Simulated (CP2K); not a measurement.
# Core excitations of 2-mercaptopyrimidine

Where do the core excitations of 2-mercaptopyrimidine lie (S L₂,₃ edge), and which settings decide that?

Main program and level: CP2K 2026.2; linear-response TDDFT with core-valence separation, all-electron GAPW.

## Step 1: The starting structure

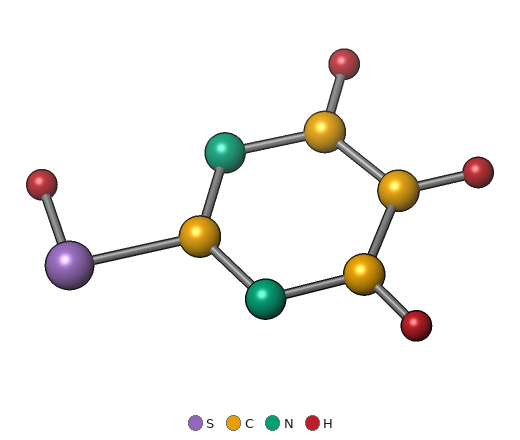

Start, viewed tilted; sulfur purple, carbon orange, nitrogen teal, hydrogen red.

Bond lengths: S1–C2 1.766 Å, C2–N3 1.343 Å, N3–C4 1.345 Å, C4–C5 1.375 Å, C5–C6 1.375 Å, C2–N7 1.344 Å, C6–N7 1.346 Å, S1–H8 1.338 Å, C4–H9 1.086 Å, C5–H10 1.081 Å, C6–H11 1.086 Å. Angles: S1–C2–N3 118.0°, S1–C2–N7 116.8°, N3–C2–N7 125.3°, C2–S1–H8 93.5°, C2–N3–C4 116.1°, N3–C4–C5 123.5°, N3–C4–H9 115.3°, C5–C4–H9 121.2°, C4–C5–C6 115.5°, C4–C5–H10 122.2°, C6–C5–H10 122.3°, C5–C6–N7 123.6°, C5–C6–H11 121.1°, N7–C6–H11 115.3°.

## Step 2: Geometry

The start structure is a rough guess, built from the bonding pattern.

The input, run.inp:

```
&GLOBAL
  PROJECT mol
  RUN_TYPE GEO_OPT
  PRINT_LEVEL LOW
  PREFERRED_DIAG_LIBRARY SCALAPACK
&END GLOBAL
&MOTION
  &GEO_OPT
    OPTIMIZER BFGS
    MAX_ITER 60
    MAX_FORCE 6.0E-4
    MAX_DR 6.0E-3
    RMS_DR 3.0E-3
  &END GEO_OPT
&END MOTION
&FORCE_EVAL
  &DFT
    BASIS_SET_FILE_NAME BASIS_MOLOPT_UZH
    POTENTIAL_FILE_NAME POTENTIAL_UZH
    CHARGE 0
    &MGRID
      CUTOFF 320
      REL_CUTOFF 40
    &END MGRID
    &SCF
      EPS_SCF 1.0E-6
      MAX_SCF 60
    &END SCF
    &XC
      &XC_FUNCTIONAL PBE
      &END XC_FUNCTIONAL
    &END XC
  &END DFT
  &SUBSYS
    &CELL
      ABC 13 13 13
      PERIODIC XYZ
    &END CELL
    &TOPOLOGY
      &CENTER_COORDINATES
      &END CENTER_COORDINATES
    &END TOPOLOGY
    &COORD
      S     2.878400   -0.514800   -0.341500
      C     1.136500   -0.281200   -0.164900
      N     0.326700   -1.293400   -0.515300
      C    -0.992400   -1.076000   -0.365900
      C    -1.518200    0.099900    0.113900
      C    -0.600000    1.068800    0.442200
      N     0.730200    0.907400    0.313900
      H     3.170800    0.707900    0.115700
      H    -1.634100   -1.904000   -0.653500
      H    -2.582500    0.252100    0.225500
      H    -0.915400    2.033300    0.830000
    &END COORD
    &KIND S
      BASIS_SET TZV2P-MOLOPT-PBE-GTH-q6
      POTENTIAL GTH-PBE-q6
    &END KIND
    &KIND C
      BASIS_SET TZV2P-MOLOPT-PBE-GTH-q4
      POTENTIAL GTH-PBE-q4
    &END KIND
    &KIND N
      BASIS_SET TZV2P-MOLOPT-PBE-GTH-q5
      POTENTIAL GTH-PBE-q5
    &END KIND
    &KIND H
      BASIS_SET TZV2P-MOLOPT-PBE-GTH-q1
      POTENTIAL GTH-PBE-q1
    &END KIND
  &END SUBSYS
&END FORCE_EVAL
```

Command:

```console
> OMP_NUM_THREADS=2 cp2k.psmp -i run.inp -o run.out
```

Numbers of over 12 decimals in the logs are rounded to 6 here.

The log of the run:

```text
 [... set-up and first SCF ...]
    20 DIIS/Diag.  0.58E-06    1.4     0.00000076       -55.2020748814 -7.25E-13
  *** SCF run converged in    20 steps ***
  Electronic density on regular grids:        -36.0000000001       -0.0000000001
  Core density on regular grids:               35.9999999973       -0.0000000027
  Total charge density on r-space grids:       -0.0000000027
  Total charge density g-space grids:          -0.0000000027
  Overlap energy of the core charge distribution:               2.24956e-06
[...]
Total charge density on r-space grids:       -0.0000000023
  Total charge density g-space grids:          -0.0000000023
  Overlap energy of the core charge distribution:               1.74869e-06
  Self energy of the core charge distribution:               -132.820038
  Core Hamiltonian energy:                                     38.494942
  Hartree energy:                                              54.743977
  Exchange-correlation energy:                                -15.622910
  Total energy:                                               -55.204027
 ENERGY| Total FORCE_EVAL ( QS ) energy [hartree]            -55.204027
```

It took 5 min on 2 threads of Arm Neoverse V1, shared host; peak memory 1.2 GiB; 8.4 min of CPU time.

The optimisation converged. Bond lengths (Å): S1–C2 1.762, C2–N3 1.349, C2–N7 1.350, N3–C4 1.342, C4–C5 1.396, C5–C6 1.396, C6–N7 1.342, S–H 1.351, C–H 1.088 to 1.093.

## Step 3: S L₂,₃ edge, PBEh(45%), aug-cc-pVDZ

One atom of each bonding pattern is excited: S1 (bonded to C and H).

The input, run.inp:

```
&GLOBAL
  PROJECT mol
  RUN_TYPE ENERGY
  PRINT_LEVEL LOW
  PREFERRED_DIAG_LIBRARY SCALAPACK
&END GLOBAL
&FORCE_EVAL
  &DFT
    BASIS_SET_FILE_NAME EMSL_BASIS_SETS
    POTENTIAL_FILE_NAME POTENTIAL
    AUTO_BASIS RI_XAS MEDIUM
    CHARGE 0
    &MGRID
      CUTOFF 300
      REL_CUTOFF 50
      NGRIDS 5
    &END MGRID
    &QS
      METHOD GAPW
    &END QS
    &POISSON
      PERIODIC NONE
      PSOLVER WAVELET
    &END POISSON
    &SCF
      SCF_GUESS ATOMIC
      EPS_SCF 1.0E-07
      MAX_SCF 60
    &END SCF
    &RELATIVISTIC
      METHOD ZORA
      ZORA_TYPE MP
      TRANSFORMATION ATOM
    &END RELATIVISTIC
    &XC
      &XC_FUNCTIONAL
        &HYB_GGA_XC_PBEH
          _BETA 0.45
        &END HYB_GGA_XC_PBEH
      &END XC_FUNCTIONAL
      &HF
        FRACTION 0.45
        &MEMORY
          MAX_MEMORY 4800
        &END MEMORY
      &END HF
    &END XC
    &XAS_TDP
      &DONOR_STATES
        DEFINE_EXCITED BY_INDEX
        ATOM_LIST 1
        STATE_TYPES 2p
        N_SEARCH 11
        LOCALIZE
      &END DONOR_STATES
      TAMM_DANCOFF T
      N_EXCITED 16
      EXCITATIONS RCS_SINGLET
      EXCITATIONS RCS_TRIPLET
      SOC
      GRID S 150 200
      &KERNEL
        RI_REGION 3
        &XC_FUNCTIONAL
          &HYB_GGA_XC_PBEH
            _BETA 0.45
          &END HYB_GGA_XC_PBEH
        &END XC_FUNCTIONAL
        &EXACT_EXCHANGE
          FRACTION 0.45
        &END EXACT_EXCHANGE
      &END KERNEL
    &END XAS_TDP
    &LOCALIZE
    &END LOCALIZE
  &END DFT
  &SUBSYS
    &CELL
      ABC 14 14 14
      PERIODIC NONE
    &END CELL
    &TOPOLOGY
      &CENTER_COORDINATES
      &END CENTER_COORDINATES
    &END TOPOLOGY
    &COORD
      S     2.853385   -0.515882   -0.359146
      C     1.124741   -0.241313   -0.155383
      N     0.353799   -1.279592   -0.537815
      C    -0.967822   -1.096734   -0.396189
      C    -1.515751    0.083156    0.109891
      C    -0.611962    1.082713    0.473114
      N     0.717259    0.941991    0.350015
      H     3.192719    0.701739    0.119091
      H    -1.602956   -1.931774   -0.701747
      H    -2.589892    0.218061    0.217905
      H    -0.953518    2.037635    0.880263
    &END COORD
    &KIND S
      BASIS_SET aug-cc-pVDZ
      POTENTIAL ALL
    &END KIND
    &KIND C
      BASIS_SET aug-cc-pVDZ
      POTENTIAL ALL
    &END KIND
    &KIND N
      BASIS_SET aug-cc-pVDZ
      POTENTIAL ALL
    &END KIND
    &KIND H
      BASIS_SET aug-cc-pVDZ
      POTENTIAL ALL
    &END KIND
  &END SUBSYS
&END FORCE_EVAL
```

The log of the run:

```text
[banner, memory and clock lines left out]
 [... set-up lines ...]
 [... banner ...]
 TOTAL NUMBERS AND MAXIMUM NUMBERS
  Total number of            - Atomic kinds:                                   4
                             - Atoms:                                         11
                             - Shell sets:                                    76
                             - Shells:                                        85
                             - Primitive Cartesian functions:                154
                             - Cartesian basis functions:                    215
                             - Spherical basis functions:                    201
  Maximum angular momentum of the orbital basis functions:                     2
 SCF PARAMETERS         Density guess:                                    ATOMIC
                        max_scf:                                              60
                        max_scf_history:                                       0
                        max_diis:                                              4
                        eps_scf:                                        1.00E-07
                        eps_scf_history:                                0.00E+00
                        eps_diis:                                       1.00E-01
                        eps_eigval:                                     1.00E-05
                        level_shift [a.u.]:                             0.000000
                        Mixing method:                           DIRECT_P_MIXING
                        No outer SCF
 Extrapolation method: initial_guess
 Number of electrons:                                                         58
 Number of occupied orbitals:                                                 29
 Number of molecular orbitals:                                                29
 Number of orbital functions:                                                201
 Number of independent orbital functions:                                    201
 SCF WAVEFUNCTION OPTIMIZATION
  Step     Update method      Time    Convergence         Total energy    Change
     1 P_Mix/Diag. 0.40E+00   23.3     0.70654969      -665.9522623919 -6.66E+02
     2 P_Mix/Diag. 0.40E+00    4.1     0.43002404      -664.8752616422  1.08E+00
     3 P_Mix/Diag. 0.40E+00    4.2     0.26241155      -664.3770450859  4.98E-01
     4 P_Mix/Diag. 0.40E+00    4.1     0.15986628      -664.1338954173  2.43E-01
     5 P_Mix/Diag. 0.40E+00    4.1     0.09759134      -664.0087226346  1.25E-01
     6 DIIS/Diag.  0.42E-02    4.1     0.09013820      -663.9413234793  6.74E-02
     7 DIIS/Diag.  0.95E-03    4.0     0.00037851      -663.8517799046  8.95E-02
     8 DIIS/Diag.  0.10E-02    4.1     0.00227114      -663.8517783489  1.56E-06
     9 DIIS/Diag.  0.62E-03    4.1     0.00081532      -663.8517828606 -4.51E-06
    10 DIIS/Diag.  0.20E-03    4.1     0.00048447      -663.8517841328 -1.27E-06
    11 DIIS/Diag.  0.46E-04    4.2     0.00005264      -663.8517842212 -8.83E-08
    12 DIIS/Diag.  0.19E-04    4.1     0.00001782      -663.8517842246 -3.44E-09
    13 DIIS/Diag.  0.67E-05    4.1     0.00000529      -663.8517842253 -7.30E-10
    14 DIIS/Diag.  0.54E-05    4.1     0.00000448      -663.8517842254 -9.50E-11
    15 DIIS/Diag.  0.84E-06    4.1     0.00000075      -663.8517842254 -2.41E-11
    16 DIIS/Diag.  0.90E-06    4.1     0.00000039      -663.8517842254  0.00E+00
    17 DIIS/Diag.  0.16E-06    4.1     0.00000022      -663.8517842254 -1.02E-12
    18 DIIS/Diag.  0.12E-06    4.1     0.00000008      -663.8517842254 -2.27E-13
  *** SCF run converged in    18 steps ***
  Electronic density on regular grids:        -39.8883911201       18.1116088799
  Core density on regular grids:               58.0000000000       -0.0000000000
  Hard and soft densities (Lebedev):         -241.6373631909     -223.5257542314
  Total Rho_soft + Rho1_hard - Rho1_soft      -58.0000000796
  Total charge density (r-space):              -0.0000000796
  Total Rho_soft + Rho0_soft (g-space):         0.0000000312
  Overlap energy of the core charge distribution:               6.61434e-06
  Self energy of the core charge distribution:               -389.635528
  Core Hamiltonian energy:                                   -272.483535
  Hartree energy:                                             128.566990
  Exchange-correlation energy:                                -11.198822
  Hartree-Fock Exchange energy:                               -27.149299
  GAPW| Exc from hard and soft atomic rho1:                   -23.898490
  GAPW| local Eh = 1 center integrals:                        -68.053106
  Total energy:                                              -663.851784
  !===========================================================================!
  !                              XAS TDP                                      !
  !    Starting TDDFPT driven X-rays absorption spectroscopy calculations     !
  !===========================================================================!
  # Create and initialize the XAS_TDP environment
 LOCALIZE| The spread relative to a set of orbitals is computed
 LOCALIZE| Orbitals to be localized: Those with index between          1 and       11
 LOCALIZE| Spread defined by the Berry phase operator
 LOCALIZE| Optimal unitary transformation generated by Jacobi algorithm
  XAS_TDP| Reference calculation: Restricted Closed-Shell Kohn-Sham
  XAS_TDP| Tamm-Dancoff Approximation (TDA): On
  XAS_TDP| Transition Dipole Representation: VELOCITY
  XAS_TDP| EPS_PGF_XAS: 1.0E-05 (= EPS_PGF_ORB)
  XAS_TDP| EPS_FILTER: 1.0E-10
  XAS_TDP| Radial Grid(s) Info: Kind,  na,  nr
                                   S, 150, 200
  XAS_TDP| RI Region's Radius:  3.00 Ang
  XAS_TDP| XC Kernel Functional(s) used for the kernel:
 [... set-up lines ...]
  XAS_TDP| Exact Exchange Kernel: Yes
  EXACT_EXCHANGE| Scale: 0.450
  EXACT_EXCHANGE| Potential : Coulomb
  EXACT_EXCHANGE| EPS_SCREENING: 1.0E-08
  XAS_TDP| Overlap matrix occupation:  1.00
  # Localizing core orbitals for better identification
    Spread Functional     sum_in -w_i ln(|z_in|^2)    sum_in w_i(1-|z_in|^2)
                          sum_in w_i(1-|z_in|^2)/n
    Initial Spread (Berry) :                 1.5687894906        1.5656922828
                                             0.1423356621
    Localization by iterative Jacobi rotation
    Localization  for spin   1 converged in   1808 iterations
    Spread Functional     sum_in -w_i ln(|z_in|^2)    sum_in w_i(1-|z_in|^2)
                          sum_in w_i(1-|z_in|^2)/n
    Total Spread (Berry) :                   1.3431436098        1.3411901706
                                             0.1219263791
  # Diagonalize localized MOs wrt the KS matrix in the subspace of each excited
    atom for better donor state identification.
  # Assign the relevant subset of the   11  lowest energy MOs to excited atoms
                    Associated    Associated        Distance to   MO spread (Ang^2)
  Spin  MO index    atom index     atom kind    MO center (Ang)   -w_i ln(|z_ij|^2)
     1         1             1             S          3.166E-06           3.552E-03
     1         8             1             S          2.195E-03           7.629E-02
     1         9             1             S          1.496E-04           6.827E-02
     1        10             1             S          1.966E-03           6.819E-02
     1        11             1             S          3.982E-05           6.806E-02
  # Integrating the xc kernel on the atomic grids ...
      Excited atom, natoms in RI_REGION:
                 1                    5
  # Computing the RI 3-center Coulomb integrals ...
  # Computing the RI 3-center Exchange integrals for batch    1(/   1) of 1 atoms of kind: S
  # Start of calculations for donor state of type 2p for atom   1 of kind S
    The following localized MO(s) have been associated with the donor state(s)
    based on the overlap with the components of a minimal STO basis:
                                             Spin   MO index     overlap(sum)
                                                1          9          1.62812
                                                1         10          1.46448
                                                1         11          1.34814
    The next best overlap for spin 1 is 0.00309 for MO with index    8
    Mulliken population analysis retricted to the associated MO(s) yields:
                                                  Spin  MO index     charge
                                                     1         9      1.000
                                                     1        10      1.000
                                                     1        11      1.000
    Calculations done:
    First singlet XAS excitation energy (eV):                163.990664
    First triplet XAS excitation energy (eV):                163.788230
    First SOC XAS excitation energy (eV):                    163.432058
  !===========================================================================!
  !     End of TDDFPT driven X-rays absorption spectroscopy calculations      !
  !===========================================================================!
 ENERGY| Total FORCE_EVAL ( QS ) energy [hartree]           -663.851784
```

It took 1.7 min on 2 threads; peak memory 2.3 GiB.

201 basis functions. The leading line of an atom is its first one with 35 % of the strongest within 2.5 eV of its lowest line over the strength cut. The first lines with a strength over 0.0003, states within 0.01 eV together:

```
                  atom  energy (eV)  states  strength, one atom
S1 (bonded to C and H)       163.61       1              0.0017
                             163.88       1              0.0013
                             164.54       1              0.0004
                             164.62       2              0.0004
                             164.71       1              0.0013
                             165.00       1              0.0039
                             165.21       1              0.0017
```

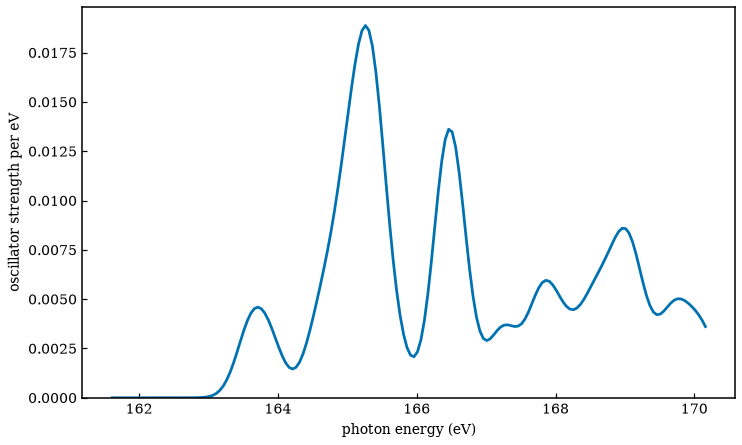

The S L₂,₃ spectrum of all atoms, Gaussian full width 0.5 eV.

## Step 4: GW2X correction, S L₂,₃ edge

Changed: GW2X switched on. The orbitals of the earlier run with this functional and basis are copied in, so most of the SCF is skipped.

Edit run.inp of step 3 so:

```diff
@@ -25,3 +25,3 @@
     &SCF
-      SCF_GUESS ATOMIC
+      SCF_GUESS RESTART
       EPS_SCF 1.0E-07
@@ -72,2 +72,4 @@
       &END KERNEL
+      &GW2X
+      &END GW2X
     &END XAS_TDP
```

The log of the run:

```text
 [... SCF ...]
 Total energy:                                              -663.851784
 [...]
  # Start of calculations for donor state of type 2p for atom   1 of kind S
    The following localized MO(s) have been associated with the donor state(s)
    based on the overlap with the components of a minimal STO basis:
                                             Spin   MO index     overlap(sum)
                                                1          9          1.62812
                                                1         10          1.46448
                                                1         11          1.34814
    The next best overlap for spin 1 is 0.00309 for MO with index    8
    Mulliken population analysis retricted to the associated MO(s) yields:
                                                  Spin  MO index     charge
                                                     1         9      1.000
                                                     1        10      1.000
                                                     1        11      1.000
    - GW2X correction for donor MO with spin  1 and MO index    9:
                             iteration                convergence (eV)
                                     1                        8.818057
                                     2                        0.927530
                                     3                        0.004756
      Final GW2X shift for this donor MO (eV):   3.462523
    - GW2X correction for donor MO with spin  1 and MO index   10:
                             iteration                convergence (eV)
                                     1                        8.840824
[...]
Final GW2X shift for this donor MO (eV):   3.498567
    - GW2X correction for donor MO with spin  1 and MO index   11:
                             iteration                convergence (eV)
[...]
2                        0.952843
                                     3                        0.005054
      Final GW2X shift for this donor MO (eV):   3.510675
    Calculations done:
    First singlet XAS excitation energy (eV):                167.501338
    First triplet XAS excitation energy (eV):                167.251161
    First SOC XAS excitation energy (eV):                    166.910381
    Ionization potentials for XPS (GW2X + SOC):              172.398276
                                                             171.335861
                                                             171.221944
  !===========================================================================!
  !     End of TDDFPT driven X-rays absorption spectroscopy calculations      !
  !===========================================================================!
 ENERGY| Total FORCE_EVAL ( QS ) energy [hartree]           -661.936949
```

Elapsed: 36 s, on 2 threads; peak memory 2.5 GiB.

The closing ENERGY line (-661.937 Ha) differs from the SCF total energy (-663.852 Ha); it is printed after the GW2X step and isn't used here.

The lowest line over the strength cut lies at 167.11 eV, against 163.61 eV (PBEh(45%), aug-cc-pVDZ).

Core ionisation energies at this level: S1 171.22/171.34/172.40 eV; the 2p½ level lies 1.12 eV above the 2p3/2 pair.

[end of part 1 of 2]

[Banner, clock and machine lines of the logs are left out without a mark of their own.]

[Logs are printed without paths, hosts, clocks, repeated set-up lines and the standing remarks that a program may print on its own settings, such as how far it seeks lower states.]

[Hosts, paths, dates, database ids (printed as entryN), source tags and the programs' standing remarks are cut or masked in the printed files.]
